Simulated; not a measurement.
# Which metal contacts 2H-MoSTe? The Schottky-Mott estimate

If a metal and one layer of 2H-MoSTe lined up by their vacuum levels alone, the barrier for electrons would be the work function less the affinity, and that for holes the ionisation energy less the work function. What does that give for common contact metals?

Set-up. Plane waves with PAW datasets (the program's set soft_2), PBE. Layers: cell and atoms relaxed with a dispersion term, band edges read against the vacuum level. Here the gap is 1.15 eV, the ionisation energy 4.42 eV and the affinity 3.27 eV, on the Te face, which meets the metal (the other face differs by +1.49 eV). Metals: relaxed slabs of 7 layers at the tabulated experimental lattice constant, Fermi-Dirac smearing of 0.1 eV, Ni with spin. Labels allow 0.1 eV either way.

The runs side by side:

| metal | work function (eV) | barrier for electrons (eV) | barrier for holes (eV) | by the rule |
| --- | --- | --- | --- | --- |
| Sc(0001) | 3.59 | 0.32 | 0.83 | favours electrons |
| Al(111) | 4.03 | 0.76 | 0.39 | favours holes |
| Hf(0001) | 4.33 | 1.06 | 0.09 | at the valence edge |
| Ti(0001) | 4.37 | 1.10 | 0.05 | at the valence edge |
| Ag(111) | 4.49 | 1.22 | −0.07 | at the valence edge |
| Mo(110) | 4.56 | 1.29 | −0.14 | no barrier for holes |
| Cu(111) | 4.82 | 1.55 | −0.40 | no barrier for holes |
| W(110) | 4.84 | 1.57 | −0.42 | no barrier for holes |
| Ru(0001) | 5.01 | 1.74 | −0.59 | no barrier for holes |
| Ni(111) | 5.06 | 1.79 | −0.64 | no barrier for holes |
| Pd(111) | 5.24 | 1.97 | −0.82 | no barrier for holes |
| Au(111) | 5.27 | 2.00 | −0.85 | no barrier for holes |
| Pt(111) | 5.71 | 2.44 | −1.29 | no barrier for holes |

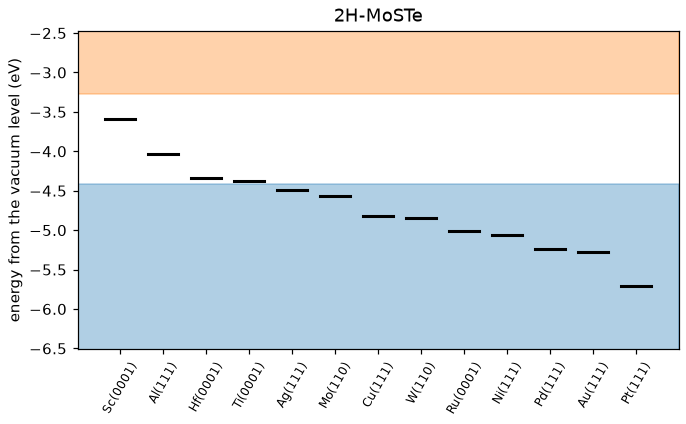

Fermi levels of the metals (black) against the layer's valence band (blue) and conduction band (orange).

**Answer.** By the rule the Fermi level lies over the conduction edge for 0, inside the gap for 4 and under the valence edge for 9 of the 13 metals. The middle of the gap lies 3.84 eV under the vacuum level: metals with a smaller work function favour electrons, those with a larger one holes. Worked for Cu(111): 4.82 − 3.27 = 1.55 eV and 4.42 − 4.82 = −0.40 eV, which add up to the gap, 1.15 eV.

What the numbers leave out: This is the limit without any interaction. A real contact lowers the metal's work function by compressing its electron tail, moves charge and can pin the Fermi level, so barriers at bonded contacts depend far less on the metal; van der Waals contacts come nearer to the rule. The layer is built from a prototype, and its stability was not tested. PBE gaps usually lie under quasiparticle gaps, which makes the two barriers together too small, and a missing barrier can be an artefact of that. Spin-orbit coupling is left out; in such layers it splits the valence bands and can move the edges by a tenth of an eV or more. The table is a selection: not every member that was run is listed.

Wall times in the study that this comes from, which may hold more runs than are used here, on shared hosts:

| run | level | formula | atoms | k-mesh | cutoff | hardware | runs | wall time |
| --- | --- | --- | --- | --- | --- | --- | --- | --- |
| cell relaxation | PBE-D3(BJ) | TeMoS | 3 | 12×12×1 | 420 eV | 2 threads of Arm Neoverse V2 | 1 | 47 s |
| SCF, bands and DOS | PBE-D3(BJ) | TeMoS | 3 | 18×18×1 | 420 eV | 2 threads of Arm Neoverse V2 | 1 | 14 s |
| SCF and bands | PBE-D3(BJ) | TeMoS | 3 | 18×18×1 | 420 eV | 2 threads of Arm Neoverse V2 | 2 | 14 to 15 s each |
| SCF | PBE | Sc | 7 | 14×14×1 | 420 eV to 1350 eV | 2 threads of Intel Xeon 6975P-C (Granite Rapids) | 3 | 40 s to 3.2 min each |
| SCF | LDA | Sc | 7 | 14×14×1 | 420 eV to 1061.2 eV | 2 threads of Intel Xeon 6975P-C (Granite Rapids) | 2 | 42 s to 3.1 min each |
| SCF | PBEsol | Sc | 7 | 14×14×1 | 420 eV | 2 threads of Intel Xeon 6975P-C (Granite Rapids) | 1 | 42 s |
| SCF | RPBE | Sc | 7 | 14×14×1 | 420 eV | 2 threads of Intel Xeon 6975P-C (Granite Rapids) | 1 | 43 s |
| SCF | r2SCAN | Sc | 7 | 14×14×1 | 500 eV | 2 threads of Intel Xeon 6975P-C (Granite Rapids) | 1 | 67 s |
| relaxation of atoms | PBE | Sc | 7 | 14×14×1 | 420 eV | 2 threads of Intel Xeon 6975P-C (Granite Rapids) | 1 | 50 s |
| SCF | PBE | Al | 7 | 16×16×1 | 420 eV to 570 eV | 2 threads of Arm Neoverse V2 | 3 | 8.6 to 12 s each |
| SCF | LDA | Al | 7 | 16×16×1 | 420 eV to 598.7 eV | 2 threads of Arm Neoverse V2 | 2 | 8.1 to 12 s each |
| SCF | PBEsol | Al | 7 | 16×16×1 | 420 eV | 2 threads of Arm Neoverse V2 | 1 | 7.6 s |
| SCF | RPBE | Al | 7 | 16×16×1 | 420 eV | 2 threads of Arm Neoverse V2 | 1 | 7.6 s |
| SCF | r2SCAN | Al | 7 | 16×16×1 | 500 eV | 2 threads of Arm Neoverse V2 | 1 | 16 s |
| relaxation of atoms | PBE | Al | 7 | 16×16×1 | 420 eV | 2 threads of Arm Neoverse V2 | 1 | 13 s |
| SCF | PBE | Hf | 7 | 15×15×1 | 420 eV to 1230 eV | 4 threads of Intel Xeon 6975P-C (Granite Rapids) | 3 | 51 s to 2.9 min each |
| SCF | LDA | Hf | 7 | 15×15×1 | 420 eV to 789.1 eV | 4 threads of Intel Xeon 6975P-C (Granite Rapids) | 2 | 45 to 48 s each |
| SCF | PBEsol | Hf | 7 | 15×15×1 | 420 eV | 4 threads of Intel Xeon 6975P-C (Granite Rapids) | 1 | 49 s |
| SCF | RPBE | Hf | 7 | 15×15×1 | 420 eV | 4 threads of Intel Xeon 6975P-C (Granite Rapids) | 1 | 49 s |
| SCF | r2SCAN | Hf | 7 | 15×15×1 | 500 eV | 4 threads of Intel Xeon 6975P-C (Granite Rapids) | 1 | 85 s |
| relaxation of atoms | PBE | Hf | 7 | 15×15×1 | 420 eV | 4 threads of Intel Xeon 6975P-C (Granite Rapids) | 1 | 2.8 min |
| SCF | PBE, spin-orbit | Hf | 7 | 15×15×1 | 420 eV | 4 threads of Intel Xeon 6975P-C (Granite Rapids) | 1 | 5.3 min |
| SCF | PBE | Ti | 7 | 16×16×1 | 420 eV to 1230 eV | 2 threads of Arm Neoverse N1 | 3 | 63 s to 7.6 min each |
| SCF | LDA | Ti | 7 | 16×16×1 | 420 eV to 1142.9 eV | 2 threads of Arm Neoverse N1 | 2 | 63 s to 6.5 min each |
| SCF | PBEsol | Ti | 7 | 16×16×1 | 420 eV | 2 threads of Arm Neoverse N1 | 1 | 62 s |
| SCF | RPBE | Ti | 7 | 16×16×1 | 420 eV | 2 threads of Arm Neoverse N1 | 1 | 60 s |
| SCF | r2SCAN | Ti | 7 | 16×16×1 | 500 eV | 2 threads of Arm Neoverse N1 | 1 | 2.1 min |
| relaxation of atoms | PBE | Ti | 7 | 16×16×1 | 420 eV | 2 threads of Arm Neoverse N1 | 1 | 3.1 min |
| SCF | PBE | various | 7 | 16×16×1 to 18×18×1 | 420 eV to 1800 eV | 4 threads of Arm Neoverse N1 | 24 | 37 s to 23 min each |
| SCF | LDA | various | 7 | 16×16×1 to 18×18×1 | 420 eV to 1251.7 eV | 4 threads of Arm Neoverse N1 | 16 | 36 s to 5.9 min each |
| SCF | PBEsol | various | 7 | 16×16×1 to 18×18×1 | 420 eV | 4 threads of Arm Neoverse N1 | 8 | 37 s to 1.7 min each |
| SCF | RPBE | various | 7 | 16×16×1 to 18×18×1 | 420 eV | 4 threads of Arm Neoverse N1 | 8 | 36 s to 1.7 min each |
| SCF | r2SCAN | various | 7 | 16×16×1 to 18×18×1 | 500 eV | 4 threads of Arm Neoverse N1 | 8 | 73 s to 3.1 min each |
| relaxation of atoms | PBE | various | 7 | 16×16×1 to 18×18×1 | 420 eV | 4 threads of Arm Neoverse N1 | 8 | 82 s to 4.4 min each |
| SCF | PBE, spin-orbit | various | 7 | 16×16×1 to 17×17×1 | 420 eV | 4 threads of Arm Neoverse N1 | 7 | 4.8 to 13 min each |
| SCF | PBE, spin-polarised | Ni | 7 | 19×19×1 | 420 eV to 1400 eV | 4 threads of Arm Neoverse N1 | 2 | 2.9 to 15 min each |
| SCF | LDA, spin-polarised | Ni | 7 | 19×19×1 | 420 eV to 1333.4 eV | 4 threads of Arm Neoverse N1 | 2 | 3.7 to 14 min each |
| SCF | PBEsol, spin-polarised | Ni | 7 | 19×19×1 | 420 eV | 4 threads of Arm Neoverse N1 | 1 | 2.9 min |
| SCF | RPBE, spin-polarised | Ni | 7 | 19×19×1 | 420 eV | 4 threads of Arm Neoverse N1 | 1 | 2.8 min |
| SCF | r2SCAN, spin-polarised | Ni | 7 | 19×19×1 | 500 eV | 4 threads of Arm Neoverse N1 | 1 | 34 min |
| relaxation of atoms | PBE, spin-polarised | Ni | 7 | 19×19×1 | 420 eV | 4 threads of Arm Neoverse N1 | 1 | 4.9 min |
